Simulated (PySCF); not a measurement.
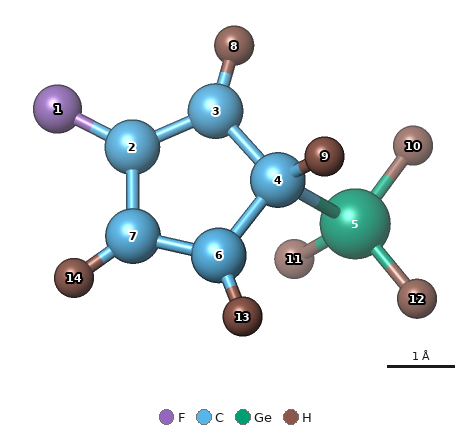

The structure (ball-and-stick view, seen at a tilt; atoms are numbered from 1 in the order of the input). Sticks mark near contacts. Bond lengths as drawn: C–C 1.36 to 1.49 Å, C–F 1.33 Å, C–Ge 2.01 Å, C–H 1.09 to 1.10 Å and Ge–H 1.54 Å.

**NMR shielding calculation of C5H7FGe**

The run: NMR shielding calculation of C5H7FGe. Method and program: GIAO PBE/pcSseg-1 NMR shielding, non-relativistic, IEF-PCM chloroform (PySCF 2.14.0).

The geometry comes from this level: B3LYP-D3(BJ)/def2-SVP. Figures and captions count atoms from 1; the log counts them from 0 in places.

Input file
```
{"job": {"kind": "nmr", "xc": "PBE", "basis": "pcSseg-1", "solvent": "chloroform", "pop": false}, "charge": 0, "multiplicity": 1}
F      3.873445     1.118116     1.899280
C      2.862644     1.025927     1.034438
C      1.595171     0.631007     1.315763
C      0.845640     0.625870     0.024863
Ge     0.436911    -1.276877    -0.461959
C      1.819339     1.150923    -0.978722
C      3.020802     1.347170    -0.373748
H      1.200123     0.337878     2.286692
H     -0.129349     1.140760     0.038798
H     -0.500090    -1.874149     0.608976
H      1.760901    -2.056552    -0.519437
H     -0.275025    -1.312362    -1.832236
H      1.585450     1.310046    -2.031782
H      3.953326     1.680049    -0.829450
```

The first line tells a small driver script what to run in PySCF; the rest is the geometry in Å.

Command:
```bash
OMP_NUM_THREADS=1 python <driver script> task.json out
```

Output
```
coarse grid: 55920 points
cycle   1  E = -2370.5054892759  dE =  1.394e-01  |g| = 1.215e+00  |ddm| = 3.624e+00
cycle   2  E = -2370.3180943880  dE =  1.874e-01  |g| = 1.573e+00  |ddm| = 1.713e+00
cycle   3  E = -2370.6306681642  dE = -3.126e-01  |g| = 2.197e-01  |ddm| = 1.248e+00
cycle   4  E = -2370.6385808534  dE = -7.913e-03  |g| = 1.339e-01  |ddm| = 2.815e-01
cycle   5  E = -2370.6427350348  dE = -4.154e-03  |g| = 3.335e-02  |ddm| = 1.476e-01
cycle   6  E = -2370.6430252333  dE = -2.902e-04  |g| = 7.919e-03  |ddm| = 3.934e-02
cycle   7  E = -2370.6430377791  dE = -1.255e-05  |g| = 2.604e-03  |ddm| = 9.292e-03
cycle   8  E = -2370.6430393585  dE = -1.579e-06  |g| = 1.254e-03  |ddm| = 3.480e-03
final grid: 118288 points
cycle   9  E = -2370.6430755339  dE =  1.949e-06  |g| = 3.068e-03  |ddm| = 4.882e-03
cycle  10  E = -2370.6430615394  dE =  1.399e-05  |g| = 7.813e-03  |ddm| = 9.114e-03
cycle  11  E = -2370.6430780392  dE = -1.650e-05  |g| = 3.506e-04  |ddm| = 6.658e-03
cycle  12  E = -2370.6430780642  dE = -2.500e-08  |g| = 4.076e-05  |ddm| = 3.110e-04
cycle  13  E = -2370.6430780645  dE = -3.743e-10  |g| = 2.434e-05  |ddm| = 6.593e-05
```

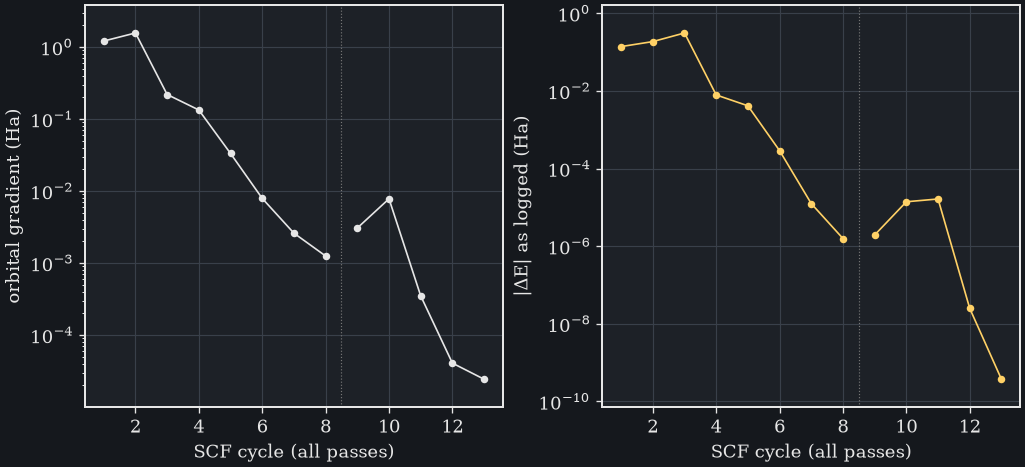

Convergence of the self-consistent field: orbital gradient and size of the energy change against the SCF cycle. The dotted line marks the change from a coarse to the final integration grid. The first 8 cycles use a coarse grid, the final grid takes over at cycle 9, and the field converges after 13 cycles in all.

```
converged SCF energy = -2370.6430780645

GIAO shielding tensors (ppm)
atom      isotropic    diamagn.    paramagn.     s11        s22        s33       span
  0 F      284.891     469.730    -184.839    180.006    273.798    400.869    220.862
  1 C        8.031     256.614    -248.584    -64.007     38.944     49.154    113.160
  2 C       67.497     254.696    -187.200     -3.239     54.000    151.729    154.968
  3 C      133.274     244.873    -111.599    110.172    139.858    149.793     39.620
  4 Ge    1463.133    2756.550   -1293.418   1353.222   1434.580   1601.596    248.373
  5 C       37.525     254.564    -217.039    -62.826     21.406    153.994    216.820
  6 C       50.822     256.504    -205.682    -35.672     48.950    139.189    174.861
  7 H       25.237      30.564      -5.327     22.971     25.458     27.282      4.311
  8 H       27.293      30.235      -2.942     23.561     24.356     33.961     10.400
  9 H       26.613      29.158      -2.545     20.246     22.022     37.571     17.324
 10 H       28.130      29.034      -0.905     21.505     24.828     38.056     16.551
 11 H       26.545      29.126      -2.581     20.159     21.827     37.648     17.489
 12 H       24.379      30.938      -6.559     22.653     23.427     27.058      4.405
 13 H       24.578      29.134      -4.557     23.038     24.140     26.555      3.517
```

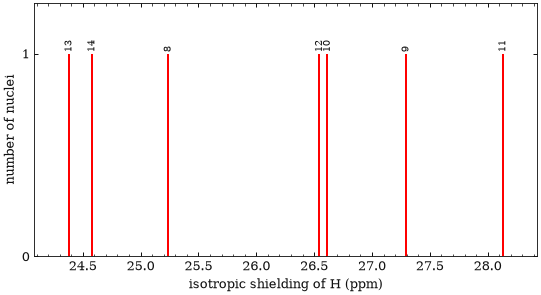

Isotropic shieldings of the hydrogen nuclei in this fixed geometry, labelled by atom number; shielding grows to the right, so chemical shift grows to the left. The least shielded is H13 (24.4 ppm), the most shielded H11 (28.1 ppm).

Summary

| quantity | value |
| --- | --- |
| outcome | converged |
| total energy | −2370.643078 hartree |
| HOMO | −5.46 eV |
| LUMO | −1.62 eV |
| dipole moment | 2.11 D |
| isotropic shielding, F | 284.9 ppm |
| isotropic shielding, C | 8.0 to 133.3 ppm |
| isotropic shielding, Ge | 1463.1 ppm |
| isotropic shielding, H | 24.4 to 28.1 ppm |
| hardware | 1 CPU thread, shared host |
| wall time | 15 s |
| peak memory | 0.87 GiB |

Spin–orbit coupling is left out, which matters for the heavy atoms.

Hardware: one thread of Arm Neoverse V2. The machine was shared with other jobs.
